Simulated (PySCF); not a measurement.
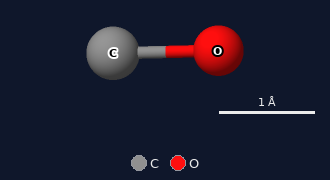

The structure as given in the input (ball-and-stick view, seen at a tilt).

# CO: geometry relaxation

The run: geometry relaxation of CO, SMILES [C-]#[O+]. Method and program: PBE0-D3(BJ)/def2-SVP geometry optimisation, gas phase (PySCF 2.14.0).

### Input file
```
{"job": {"xc": "PBE0", "basis": "def2-SVP", "d3": "d3bj", "grid": 1, "kind": "geom"}, "charge": 0, "multiplicity": 1}
C      0.566300    -0.006000    -0.005420
O     -0.560790     0.008540    -0.022880
```

The first line tells a small driver script what to run in PySCF; the rest is the geometry in Å.

Launch command:
```bash
OMP_NUM_THREADS=1 python <driver script> task.json out
```

### The program's output
```
step   0  E = -113.09639497  max force = 0.001935
step   1  E = -113.09639631  max force = 0.000209
optimisation converged
```

### Trajectory as extended XYZ (Å, eV, eV/Å), 2 frames, from step=0 to step=1
```
2
Properties=species:S:1:pos:R:3:forces:R:3 step=0 energy=-3077.50966
C     0.5663   -0.0060   -0.0054    0.0995  -0.0013   0.0015
O    -0.5608    0.0085   -0.0229   -0.0995   0.0013  -0.0015
2
Properties=species:S:1:pos:R:3:forces:R:3 step=1 energy=-3077.50970
C     0.5666   -0.0060   -0.0054    0.0108  -0.0001   0.0001
O    -0.5611    0.0085   -0.0229   -0.0108   0.0001  -0.0001
```

### Key numbers

```csv
quantity,value
outcome,converged
total energy,−113.096396 hartree
dipole moment,0.21 D
point group,C*v
hardware,"1 CPU thread, shared host"
peak memory,0.22 GiB
```

Timing: the PBE0-D3(BJ)/def2-SVP geometry optimisation behind this (2 atoms in its input) needed 0.5 s (wall time) on one thread of Intel Xeon 6975P-C. The machine was shared with other jobs.
